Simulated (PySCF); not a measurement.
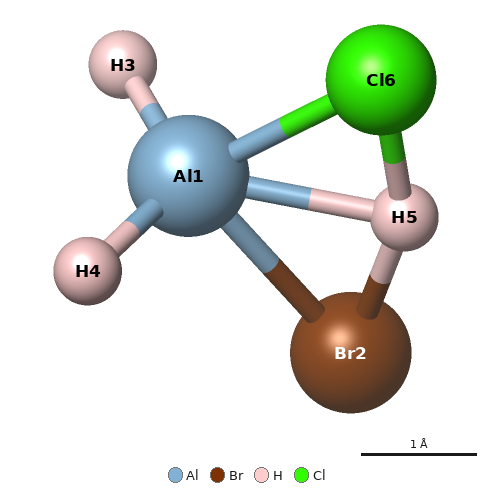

(Drawn from a calculation with PySCF.)

The view is orthographic, and the bar gives the scale. Geometry: start.

Write Cartesian coordinates in Å in the frame of the picture: x to the right, y up, z towards the viewer, origin at the mean of the atomic positions.

```xyz
6
AlBrClH3
Al  -0.59   0.15   0.05
Br   0.83  -1.39  -1.13
H   -1.16   1.13  -1.00
H   -1.47  -0.68   1.00
H    1.30  -0.21   0.01
Cl   1.10   0.99   1.07
```

Cost: the PBE0-D4/def2-SVP run behind this (6 atoms in its input) took 17 s of wall time on 4 threads of AMD EPYC 9B45. The host was shared with other jobs, which can slow a run.
